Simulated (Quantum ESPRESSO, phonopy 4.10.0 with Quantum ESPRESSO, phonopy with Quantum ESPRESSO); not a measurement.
**MoS2, 3 layers: zone-centre modes from displaced atoms**

Is this structure of MoS2, 3 layers stable at the zone centre?

Main program and level: Quantum ESPRESSO 7.5; DFT PBEsol+D3(BJ), plane waves, GBRV ultrasoft pseudopotentials (first level).

### 1. Starting point

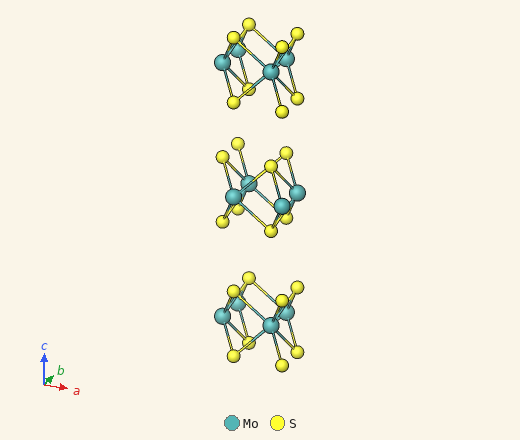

Start, viewed slightly off an axis; molybdenum teal, sulfur yellow. 2×2×1 cells are drawn.

The cell holds 9 atoms: 3 Mo and 6 S. Its edges and angles: a = 3.160 Å, b = 3.160 Å, c = 30.440 Å, α = 90.0°, β = 90.0°, γ = 120.0°. Vacuum lies along c.

Coordinates:

```
Mo S
1.0
     1.58000   -2.73664    0.00000
     1.58000    2.73664    0.00000
     0.00000    0.00000   30.44000
Mo S
3 6
Direct
  0.33333 0.66667 0.29796
  0.66667 0.33333 0.50000
  0.33333 0.66667 0.70204
  0.66667 0.33333 0.34954
  0.66667 0.33333 0.24639
  0.33333 0.66667 0.55158
  0.33333 0.66667 0.44842
  0.66667 0.33333 0.75361
  0.66667 0.33333 0.65046
```

### 2. Relaxing the cell, Quantum ESPRESSO PBEsol+D3(BJ)

A level has its own equilibrium cell, which is sought here; levels that aren't relaxed below take the first one's cell. Plane waves with GBRV ultrasoft potentials: the basis doesn't move with the atoms and converges with the cutoff.

File relax.py:

```python
import os
import numpy as np
from ase.io import read, write
from ase.calculators.espresso import Espresso, EspressoProfile
from ase.constraints import FixSymmetry
from ase.optimize import BFGS
from ase.filters import FrechetCellFilter

def calculator(label):
    return Espresso(profile=EspressoProfile(command='mpirun -n 8 pw.x -nk 8', pseudo_dir=os.path.abspath('pseudo')), directory=label,
                    pseudopotentials={'Mo': 'Mo.upf', 'S': 'S.upf'}, kpts=(9, 9, 1),
                    input_data=dict(ecutwfc=54.0, ecutrho=324.0, occupations='smearing', smearing='gaussian', degauss=0.002, conv_thr=1e-10,
                                    mixing_beta=0.7, electron_maxstep=200, tprnfor=True, tstress=True, vdw_corr='dft-d3', dftd3_version=4))

atoms = read('POSCAR')
atoms.set_constraint(FixSymmetry(atoms, symprec=1e-3))
atoms.calc = calculator('relax')
opt = BFGS(FrechetCellFilter(atoms, mask=[1, 1, 0, 0, 0, 1]), trajectory='relax.traj')
if not opt.run(fmax=0.002, steps=80):
    raise RuntimeError('relaxation not converged')
print('cell', atoms.cell.cellpar().round(4), 'volume per atom', round(atoms.get_volume() / len(atoms), 4))
```

File POSCAR:

```
Mo S 
 1.0000000000000000
     1.5800000000000001   -2.7366402759588260    0.0000000000000000
     1.5800000000000001    2.7366402759588260    0.0000000000000000
     0.0000000000000000    0.0000000000000000   30.4400000000000013
 Mo  S  
   3   6
Direct
  0.3333333333333332  0.6666666666666665  0.2979632063074902
  0.6666666666666665  0.3333333333333333  0.5000000000000000
  0.3333333333333332  0.6666666666666665  0.7020367936925099
  0.6666666666666665  0.3333333333333333  0.3495400788436268
  0.6666666666666665  0.3333333333333333  0.2463863337713535
  0.3333333333333332  0.6666666666666665  0.5515768725361366
  0.3333333333333332  0.6666666666666665  0.4484231274638634
  0.6666666666666665  0.3333333333333333  0.7536136662286466
  0.6666666666666665  0.3333333333333333  0.6504599211563732
```

Command:

```sh
> python relax.py
```

The log of the run:

```text
[banners, grids, parts of the stress and lines that vanish by symmetry left out]
[clock times left out]
Step          Energy          fmax
BFGS:    0    -7659.011071        0.613071
BFGS:    1    -7659.031507        0.542085
BFGS:    2    -7659.066562        0.265955
BFGS:    3    -7659.071208        0.240982
[...]
BFGS:   16    -7659.137462        0.003522
BFGS:   17    -7659.137470        0.000764
cell [  3.114   3.114  30.44   90.     90.    120.   ] volume per atom 28.403
```

Elapsed: 17 min, on 8 MPI ranks of Arm Neoverse V2, shared host; 2.2 h of CPU time.

Relaxation path:

```
step  energy less that of the first step (eV)  largest force (eV/Å)  volume (Å³)
   1                                   0.0000                0.4329       263.24
   2                                  -0.0204                0.3086       262.73
   3                                  -0.0555                0.2167       260.59
   4                                  -0.0601                0.2211       260.18
   5                                  -0.0935                0.0881       254.84
   6                                  -0.0938                0.0483       254.90
   7                                  -0.0941                0.0513       254.95
   8                                  -0.0947                0.0888       255.02
   9                                  -0.0964                0.1513       255.13
  10                                  -0.1003                0.2377       255.33
  11                                  -0.1077                0.3451       255.60
  12                                  -0.1162                0.3695       255.82
  13                                  -0.1237                0.2172       255.87
  14                                  -0.1263                0.0420       255.69
  15                                  -0.1263                0.0303       255.62
  16                                  -0.1264                0.0120       255.60
  17                                  -0.1264                0.0035       255.61
  18                                  -0.1264                0.0008       255.63
```

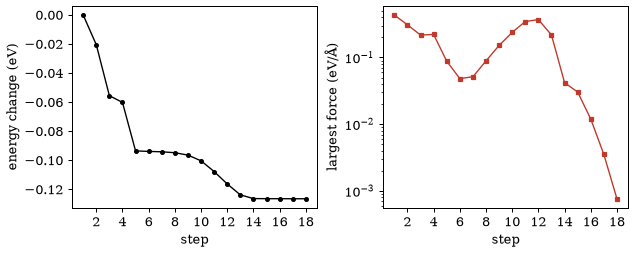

Energy and largest force along the relaxation.

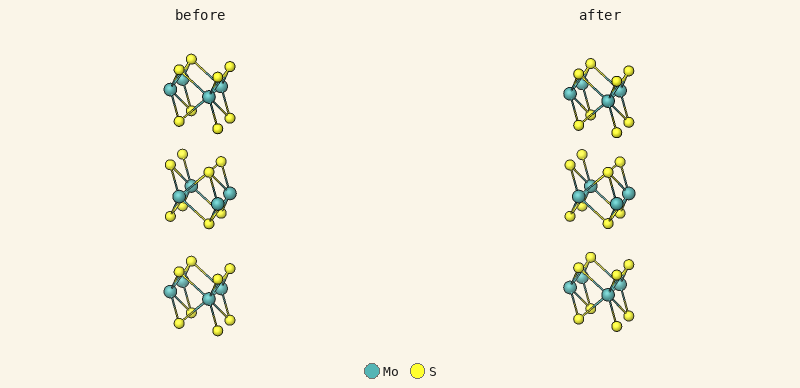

Before and after, at one scale.

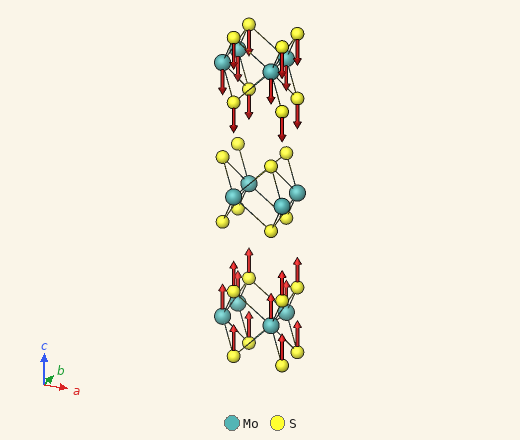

Displacements in the relaxation, exaggerated, measured against the changing cell; the longest in the cell stands for 0.26 Å. 2×2×1 cells are drawn.

```
cell as run  before  after  change
      a (Å)   3.160  3.114  -1.5 %
      b (Å)   3.160  3.114  -1.5 %
```

The atoms that moved most (Å, along periodic axes as changes of fractional coordinates times the final cell, across vacuum about the mean position):

```
atom     dx     dy      dz  length
  S8  0.000  0.000  -0.259   0.259
  S5  0.000  0.000   0.259   0.259
 Mo1  0.000  0.000   0.252   0.252
 Mo3  0.000  0.000  -0.252   0.252
  S4  0.000  0.000   0.245   0.245
  S9  0.000  0.000  -0.245   0.245
  S7  0.000  0.000   0.008   0.008
  S6  0.000  0.000  -0.008   0.008
```

Final coordinates:

```xyz
9
Lattice="1.5570 -2.6968 0.0000 1.5570 2.6968 0.0000 0.0000 0.0000 30.4400" Properties=species:S:1:pos:R:3
Mo    1.5570    0.8989    9.3225
Mo    1.5570   -0.8989   15.2200
Mo    1.5570    0.8989   21.1175
S     1.5570   -0.8989   10.8853
S     1.5570   -0.8989    7.7595
S     1.5570    0.8989   16.7820
S     1.5570    0.8989   13.6580
S     1.5570   -0.8989   22.6805
S     1.5570   -0.8989   19.5547
```

Worked out from the results:

```
area per atom : 0.933 Å²
```

The cutoff is raised for this step, since the stress converges more slowly than the forces and a low one would shrink the cell.

### 3. Displaced cells, Quantum ESPRESSO PBEsol+D3(BJ) (own cell)

At the zone centre all cells move alike, so single atoms of the unit cell are moved, by 0.02 Å along the few directions that symmetry leaves unlike.

File forces.py:

```python
import os
import numpy as np
from ase.io import read, write
from ase.calculators.espresso import Espresso, EspressoProfile
from glob import glob

def calculator(label):
    return Espresso(profile=EspressoProfile(command='mpirun -n 8 pw.x -nk 8', pseudo_dir=os.path.abspath('pseudo')), directory=label,
                    pseudopotentials={'Mo': 'Mo.upf', 'S': 'S.upf'}, kpts=(9, 9, 1),
                    input_data=dict(ecutwfc=40.0, ecutrho=240.0, occupations='smearing', smearing='gaussian', degauss=0.002, conv_thr=1e-10,
                                    mixing_beta=0.7, electron_maxstep=200, tprnfor=True, tstress=False, vdw_corr='dft-d3', dftd3_version=4))

forces = []
for name in sorted(glob('POSCAR-*')):
    atoms = read(name, format='vasp')
    atoms.calc = calculator(name.replace('POSCAR', 'disp'))
    forces.append(atoms.get_forces())
    print(name, 'energy', round(atoms.get_potential_energy(), 6), 'eV  largest force', round(float(abs(forces[-1]).max()), 5), 'eV/A', flush=True)
np.save('forces.npy', np.array(forces))
```

File POSCAR:

```
Mo S 
 1.0000000000000000
     1.5569889841731381   -2.6967840274129289    0.0000000000000000
     1.5569889841731381    2.6967840274129289    0.0000000000000000
     0.0000000000000000    0.0000000000000000   30.4400000000000013
 Mo  S  
   3   6
Direct
  0.3333333333333333  0.6666666666666666  0.3062577000000001
  0.6666666666666666  0.3333333333333333  0.5000000000000000
  0.3333333333333333  0.6666666666666666  0.6937423000000000
  0.6666666666666666  0.3333333333333333  0.3575993000000001
  0.6666666666666666  0.3333333333333333  0.2549101000000000
  0.3333333333333333  0.6666666666666666  0.5513134000000000
  0.3333333333333333  0.6666666666666666  0.4486866000000000
  0.6666666666666666  0.3333333333333333  0.7450899000000000
  0.6666666666666666  0.3333333333333333  0.6424007000000000
```

File displace.py:

```python
import phonopy
from phonopy.interface.calculator import read_crystal_structure, write_supercells_with_displacements

cell, info = read_crystal_structure('POSCAR', interface_mode='vasp')
ph = phonopy.Phonopy(cell, supercell_matrix=[1, 1, 1], primitive_matrix='P')
ph.generate_displacements(distance=0.02, is_diagonal=False)
write_supercells_with_displacements('vasp', ph.supercell, ph.supercells_with_displacements)
ph.save('phonopy_disp.yaml')
print(len(ph.supercells_with_displacements), 'displaced supercells of', len(ph.supercell), 'atoms')
```

Command:

```sh
> python displace.py
> python forces.py
```

The log of the run:

```text
[banners, grids, parts of the stress and lines that vanish by symmetry left out]
POSCAR-001 energy -7659.089637 eV  largest force 0.375 eV/A
POSCAR-002 energy -7659.087532 eV  largest force 0.6418 eV/A
[...]
POSCAR-013 energy -7659.090352 eV  largest force 0.35747 eV/A
POSCAR-014 energy -7659.090258 eV  largest force 0.37287 eV/A
```

Elapsed: 13 min, on 8 MPI ranks; 1.7 h of CPU time.

The largest force components lie between 0.18 and 0.64 eV/Å. The forces are taken at 40 Ry, well under the cutoff of the relaxation, so they carry a larger basis error.

### 4. From forces to phonons, Quantum ESPRESSO PBEsol+D3(BJ) (own cell)

Forces over shifts give the constants, symmetry fills in the rest, and the drift of the forces is removed so that the acoustic modes vanish at Γ.

File phonons.py:

```python
import numpy as np
import phonopy

ph = phonopy.load('phonopy_disp.yaml', produce_fc=False, is_nac=False)
f = np.load('forces.npy')
ph.forces = f - f.mean(axis=1, keepdims=True)
ph.produce_force_constants()
ph.symmetrize_force_constants()
ph.run_qpoints([[0, 0, 0]])
print('THz', np.round(ph.qpoints.frequencies[0], 3))
ph.set_irreps([0, 0, 0], degeneracy_tolerance=0.05)
ph.show_irreps()
```

Command:

```sh
> python phonons.py
```

The log of the run:

```text
THz [-0.     0.     0.     0.648  0.648  0.999  1.104  1.104  1.825  8.652
  8.652  8.69   8.69   8.747  8.747 11.673 11.673 11.707 11.707 11.709
 11.709 12.269 12.344 12.475 14.243 14.298 14.32 ]

-------------------------------
  Irreducible representations
-------------------------------
q-point: [0. 0. 0.]
Point group: -6m2
Point group at q-point: -6m2

Original rotation matrices:

     1         2         3         4         5         6
 --------  --------  --------  --------  --------  --------
  1  0  0  -1  1  0   0 -1  0   1  0  0  -1  1  0   0 -1  0
  0  1  0  -1  0  0   1 -1  0   0  1  0  -1  0  0   1 -1  0
  0  0  1   0  0 -1   0  0  1   0  0 -1   0  0  1   0  0 -1

     7         8         9        10        11        12
 --------  --------  --------  --------  --------  --------
  0 -1  0   1  0  0  -1  1  0   0 -1  0   1  0  0  -1  1  0
 -1  0  0   1 -1  0   0  1  0  -1  0  0   1 -1  0   0  1  0
  0  0 -1   0  0  1   0  0 -1   0  0  1   0  0 -1   0  0  1

Transformation matrix:

 1.000  0.000  0.000
 0.000  1.000  0.000
 0.000  0.000  1.000

Rotation matrices after transformation matrix:

     E        S3        C3        sgh       C3        S3
 --------  --------  --------  --------  --------  --------
  1  0  0  -1  1  0   0 -1  0   1  0  0  -1  1  0   0 -1  0
  0  1  0  -1  0  0   1 -1  0   0  1  0  -1  0  0   1 -1  0
  0  0  1   0  0 -1   0  0  1   0  0 -1   0  0  1   0  0 -1

    C'2       sgv       C'2       sgv       C'2       sgv
 --------  --------  --------  --------  --------  --------
  0 -1  0   1  0  0  -1  1  0   0 -1  0   1  0  0  -1  1  0
 -1  0  0   1 -1  0   0  1  0  -1  0  0   1 -1  0   0  1  0
  0  0 -1   0  0  1   0  0 -1   0  0  1   0  0 -1   0  0  1

Character table:

  1 (  -0.000): Not found. Try adjusting tolerance value in IRREPS.
    ( 3,   0.0) ( 2, 180.0) ( 0,   0.0) ( 1,   0.0) ( 0,   0.0) ( 2, 180.0)
    ( 1, 180.0) ( 1,   0.0) ( 1, 180.0) ( 1,   0.0) ( 1, 180.0) ( 1,   0.0)

  4 (   0.648): E''
    ( 2,   0.0) ( 1,   0.0) ( 1, 180.0) ( 2, 180.0) ( 1, 180.0) ( 1,   0.0)
    ( 0,   0.0) ( 0,   0.0) ( 0,   0.0) ( 0,   0.0) ( 0,   0.0) ( 0,   0.0)

  6 (   0.999): A1'
    ( 1,   0.0) ( 1,   0.0) ( 1,   0.0) ( 1,   0.0) ( 1,   0.0) ( 1,   0.0)
    ( 1,   0.0) ( 1,   0.0) ( 1,   0.0) ( 1,   0.0) ( 1,   0.0) ( 1,   0.0)

  7 (   1.104): E'
    ( 2,   0.0) ( 1, 180.0) ( 1, 180.0) ( 2,   0.0) ( 1, 180.0) ( 1, 180.0)
    ( 0,   0.0) ( 0,   0.0) ( 0,   0.0) ( 0,   0.0) ( 0,   0.0) ( 0,   0.0)

  9 (   1.825): A2''
    ( 1,   0.0) ( 1, 180.0) ( 1,   0.0) ( 1, 180.0) ( 1,   0.0) ( 1, 180.0)
    ( 1, 180.0) ( 1,   0.0) ( 1, 180.0) ( 1,   0.0) ( 1, 180.0) ( 1,   0.0)

 10 (   8.652): Not found. Try adjusting tolerance value in IRREPS.
    ( 4,   0.0) ( 0,   0.0) ( 2, 180.0) ( 0,   0.0) ( 2, 180.0) ( 0,   0.0)
    ( 0,   0.0) ( 0,   0.0) ( 0,   0.0) ( 0,   0.0) ( 0,   0.0) ( 0,   0.0)

 14 (   8.747): E''
    ( 2,   0.0) ( 1,   0.0) ( 1, 180.0) ( 2, 180.0) ( 1, 180.0) ( 1,   0.0)
    ( 0,   0.0) ( 0,   0.0) ( 0,   0.0) ( 0,   0.0) ( 0,   0.0) ( 0,   0.0)

 16 (  11.673): Not found. Try adjusting tolerance value in IRREPS.
    ( 6,   0.0) ( 1, 180.0) ( 3, 180.0) ( 2,   0.0) ( 3, 180.0) ( 1, 180.0)
    ( 0,   0.0) ( 0,   0.0) ( 0,   0.0) ( 0,   0.0) ( 0,   0.0) ( 0,   0.0)

 22 (  12.269): A1'
    ( 1,   0.0) ( 1,   0.0) ( 1,   0.0) ( 1,   0.0) ( 1,   0.0) ( 1,   0.0)
    ( 1,   0.0) ( 1,   0.0) ( 1,   0.0) ( 1,   0.0) ( 1,   0.0) ( 1,   0.0)

 23 (  12.344): A2''
    ( 1,   0.0) ( 1, 180.0) ( 1,   0.0) ( 1, 180.0) ( 1,   0.0) ( 1, 180.0)
    ( 1, 180.0) ( 1,   0.0) ( 1, 180.0) ( 1,   0.0) ( 1, 180.0) ( 1,   0.0)

 24 (  12.475): A1'
    ( 1,   0.0) ( 1,   0.0) ( 1,   0.0) ( 1,   0.0) ( 1,   0.0) ( 1,   0.0)
    ( 1,   0.0) ( 1,   0.0) ( 1,   0.0) ( 1,   0.0) ( 1,   0.0) ( 1,   0.0)

 25 (  14.243): A2''
    ( 1,   0.0) ( 1, 180.0) ( 1,   0.0) ( 1, 180.0) ( 1,   0.0) ( 1, 180.0)
    ( 1, 180.0) ( 1,   0.0) ( 1, 180.0) ( 1,   0.0) ( 1, 180.0) ( 1,   0.0)

 26 (  14.298): Not found. Try adjusting tolerance value in IRREPS.
    ( 2,   0.0) ( 0,   0.0) ( 2,   0.0) ( 0,   0.0) ( 2,   0.0) ( 0,   0.0)
    ( 0,   0.0) ( 2,   0.0) ( 0,   0.0) ( 2,   0.0) ( 0,   0.0) ( 2,   0.0)
```

Numbers from this step:

```yaml
highest_optical_zone_centre_mode_no_lo_to_term: 477.7 cm⁻¹
lowest_optical_zone_centre_mode: 21.63 cm⁻¹
```

No LO-TO term; unit eigenvectors of the mass-weighted matrix. The modes at Γ (shares of kinetic energy by element, %):

```
mode  frequency (cm⁻¹)  Mo %  S %
   1               0.0    60   40
   2               0.0    60   40
   3               0.0    60   40
   4              21.6    60   40
   5              21.6    60   40
   6              33.3    60   40
   7              36.8    60   40
   8              36.8    60   40
   9              60.9    61   39
  10             288.6     0  100
  11             288.6     0  100
  12             289.9     0  100
  13             289.9     0  100
  14             291.8     0  100
  15             291.8     0  100
  16             389.4    40   60
  17             389.4    40   60
  18             390.5    40   60
  19             390.5    40   60
  20             390.6    40   60
  21             390.6    40   60
  22             409.2     0  100
  23             411.7     0  100
  24             416.1     0  100
  25             475.1    40   60
  26             476.9    40   60
  27             477.7    39   61
```

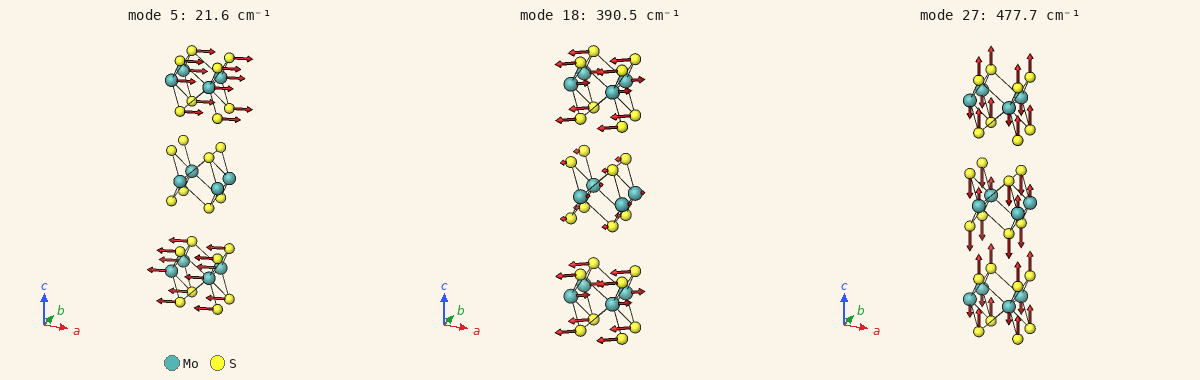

Displacement patterns of modes 5, 18 and 27 at Γ; arrows are exaggerated. 2×2×1 cells are drawn.

The lowest optical mode at Γ lies at 22 cm⁻¹. The 6 lowest optical modes, in which whole layers slide or breathe, lie at 22, 33, 37 and 61 cm⁻¹.

### 5. The level's own cell, Quantum ESPRESSO PBEsol+D2

A level has its own equilibrium cell, which is sought here; levels that aren't relaxed below take the first one's cell. Plane waves with GBRV ultrasoft potentials: the basis doesn't move with the atoms and converges with the cutoff.

The potential files stay those of the level before.

This step: DFT PBEsol+D2, plane waves, GBRV ultrasoft pseudopotentials (Quantum ESPRESSO 7.5).

relax.py: that of step 2 with these lines changed.

```diff
@@ -12,3 +12,3 @@
                     input_data=dict(ecutwfc=54.0, ecutrho=324.0, occupations='smearing', smearing='gaussian', degauss=0.002, conv_thr=1e-10,
-                                    mixing_beta=0.7, electron_maxstep=200, tprnfor=True, tstress=True, vdw_corr='dft-d3', dftd3_version=4))
+                                    mixing_beta=0.7, electron_maxstep=200, tprnfor=True, tstress=True, vdw_corr='grimme-d2'))
```

POSCAR is that of step 3.

Command:

```sh
> python relax.py
```

The log of the run:

```text
[banners, grids, parts of the stress and lines that vanish by symmetry left out]
[clock times left out]
Step          Energy          fmax
BFGS:    0    -7658.440899        0.297607
BFGS:    1    -7658.443671        0.283819
BFGS:    2    -7658.470782        0.093268
BFGS:    3    -7658.471390        0.071174
[...]
BFGS:   15    -7658.476882        0.002349
BFGS:   16    -7658.476883        0.000866
cell [  3.1438   3.1438  30.44    90.      90.     120.    ] volume per atom 28.9503
```

Wall time 16 min (8 MPI ranks); 2.1 h of CPU time.

Relaxation path:

```
step  energy less that of the first step (eV)  largest force (eV/Å)  volume (Å³)
   1                                   0.0000                0.0677       255.63
   2                                  -0.0028                0.0632       255.87
   3                                  -0.0299                0.0933       260.66
   4                                  -0.0305                0.0712       260.83
   5                                  -0.0309                0.0397       260.97
   6                                  -0.0310                0.0316       260.98
   7                                  -0.0311                0.0290       260.97
   8                                  -0.0312                0.0388       260.95
   9                                  -0.0316                0.0763       260.89
  10                                  -0.0322                0.1183       260.80
  11                                  -0.0335                0.1516       260.64
  12                                  -0.0350                0.1286       260.50
  13                                  -0.0357                0.0588       260.48
  14                                  -0.0360                0.0118       260.53
  15                                  -0.0360                0.0035       260.55
  16                                  -0.0360                0.0023       260.55
  17                                  -0.0360                0.0009       260.55
```

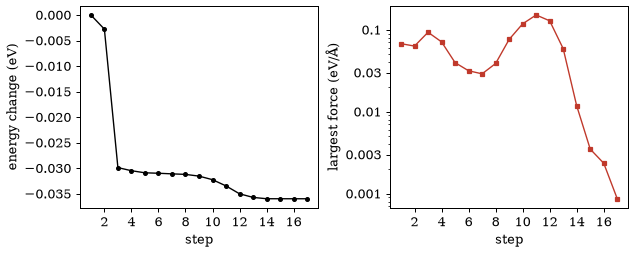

Energy and largest force along the relaxation.

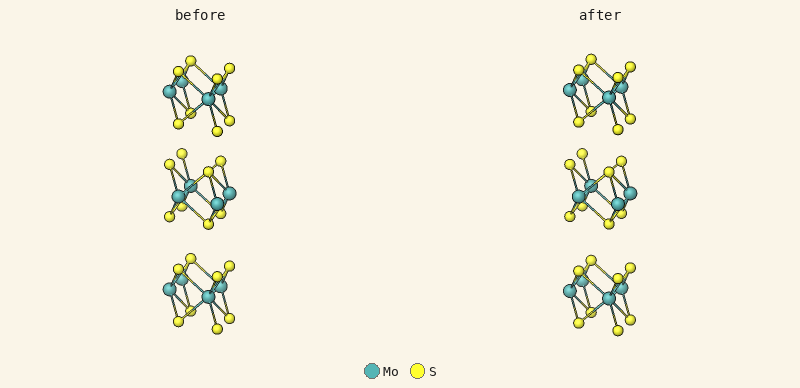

The structure before and after the relaxation, drawn at the same scale.

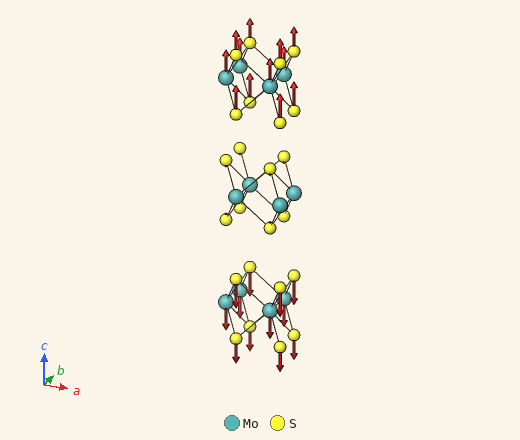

Displacements in the relaxation, exaggerated, measured against the changing cell; the longest in the cell stands for 0.11 Å. 2×2×1 cells are drawn.

```
cell as run  before  after  change
      a (Å)   3.114  3.144  +1.0 %
      b (Å)   3.114  3.144  +1.0 %
```

The atoms that moved most (Å, along periodic axes as changes of fractional coordinates times the final cell, across vacuum about the mean position):

```
atom     dx     dy      dz  length
  S4  0.000  0.000  -0.107   0.107
  S9  0.000  0.000   0.107   0.107
 Mo1  0.000  0.000  -0.097   0.097
 Mo3  0.000  0.000   0.097   0.097
  S8  0.000  0.000   0.087   0.087
  S5  0.000  0.000  -0.087   0.087
  S7  0.000  0.000   0.010   0.010
  S6  0.000  0.000  -0.010   0.010
```

Final coordinates:

```xyz
9
Lattice="1.5719 -2.7226 0.0000 1.5719 2.7226 0.0000 0.0000 0.0000 30.4400" Properties=species:S:1:pos:R:3
Mo    1.5719    0.9075    9.2252
Mo    1.5719   -0.9075   15.2200
Mo    1.5719    0.9075   21.2148
S     1.5719   -0.9075   10.7780
S     1.5719   -0.9075    7.6721
S     1.5719    0.9075   16.7723
S     1.5719    0.9075   13.6677
S     1.5719   -0.9075   22.7679
S     1.5719   -0.9075   19.6620
```

Worked out from the results:

```yaml
area_per_atom: 0.951 Å²
```

The cutoff is raised for this step, since the stress converges more slowly than the forces and a low one would shrink the cell.

(Continued in part 2 of 2.)

[Host names and launcher messages were left out of these logs when they were recorded.]

[Logs are printed without paths, hosts, clocks, repeated set-up lines and the standing remarks that a program may print on its own settings, such as how far it seeks lower states.]

[Hosts, paths, dates, database ids (printed as entryN), source tags and the programs' standing remarks are cut or masked in the printed files.]
